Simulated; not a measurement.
**Zn2Os: which structure is lowest**

Which of 2 starting structures gives the lowest energy for Zn2Os? Each is relaxed alike.

Computed with an electronic-structure code (DFT PBE, scalar-relativistic, plane waves, PAW, unless a step's input says otherwise).

2 further runs of the same task are left out: 2 that didn't finish.

## 1. The starting structure

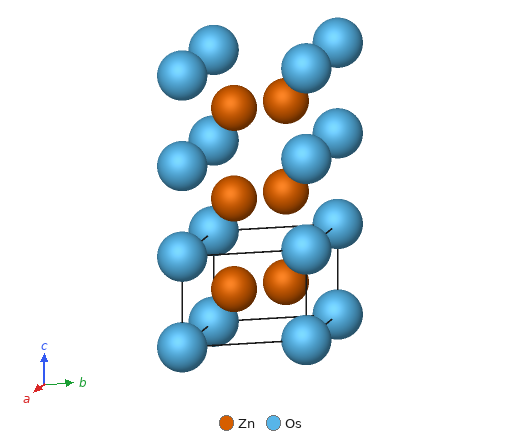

Start, viewed slightly off an axis; zinc orange, osmium blue. 1×1×3 cells are drawn. Atoms on the faces are drawn again on the opposite ones.

Structure file:

```
CELL_PARAMETERS angstrom
4.01767 0.00000 0.00000
-2.00883 3.47940 0.00000
0.00000 0.00000 2.88117
ATOMIC_POSITIONS crystal
Zn 0.33333 0.66667 0.47830
Zn 0.66667 0.33333 0.52170
Os 0.00000 0.00000 0.00000
```

This is candidate A: YCd2 type (P-3m1, No. 164).

## 2. A first look at the start (candidate A)

input.yaml

```yaml
crystal:
  lattice:
    - [4.0176697962, 0.0, 0.0]
    - [-2.0088348981, 3.4794041076, 0.0]
    - [0.0, 0.0, 2.8811669383]
  atoms:
    - { symbol: Zn, position: [0.3333333333, 0.6666666667, 0.4783] }
    - { symbol: Zn, position: [0.6666666667, 0.3333333333, 0.5217] }
    - { symbol: Os, position: [0.0, 0.0, 0.0] }
basis:
  ecutwfc: 420
kpoints:
  mp_grid: { grid: [6, 6, 6] }
hamiltonian:
  xc: pbe
scf:
  occupations: { method: gaussian, width: 0.1 }
  lower_state_search: "off"
output:
  forces: true
  stress: true
  eigenvalues: true
```

Run with:

```bash
dft run input.yaml --threads 1 --pin off --max-ram 2560MiB --backend cpu --events-out ev --progress --plain --runs-dir out
```

The program printed (excerpt; [...] marks lines left out):

```text
[...]
SCF converged after 7 iterations
Free energy (F): -18021.650703 eV
[...]
E sigma→0 (E₀):  -18021.644086 eV
Entropy (-TS):   -0.013234 eV (-4.411 meV/atom)
Fermi energy:    16.974254 eV
[...]
--- Forces (eV/Å), atoms counted from 1 ---
  atom   1  Zn    -0.00000000    -0.00000000    -0.00330382
  atom   2  Zn     0.00000000     0.00000000     0.00330382
  atom   3  Os     0.00000000    -0.00000000     0.00000000
[...]
--- Stress (GPa, compression-positive) ---
       16.564366      -0.000000       0.000000
       -0.000000      16.564366       0.000000
        0.000000       0.000000      -8.095437
  P = ⅓ Tr σ = 8.3444 GPa (83.444 kbar)
--- Band table (eV; the first three rows and the last of 34) ---
  k-point 0: bands = ["-68.3926", "-27.8418", "-27.7947", "-27.7947", "6.2557", "9.0109", "9.4760", "9.4760", "9.6021", "9.6021", "9.7893", "9.7893", "9.8837", "10.2322", "10.2322", "13.7265", "13.8477", "13.8477", "17.3108", "17.3108", "20.7902", "21.5665", "21.5665", "24.0422"]
[...]
```

Run time: 3 s. Hardware: 1 thread of Arm Neoverse V1, shared host; peak memory 0.32 GiB.

The probe gives pressure 8.3 GPa, largest force 0.00 eV/Å, gap on this mesh none (metal). With stress or forces this large, a rough relaxation on a coarse mesh goes ahead of the careful one.

(Continued in part 2 of 4.)
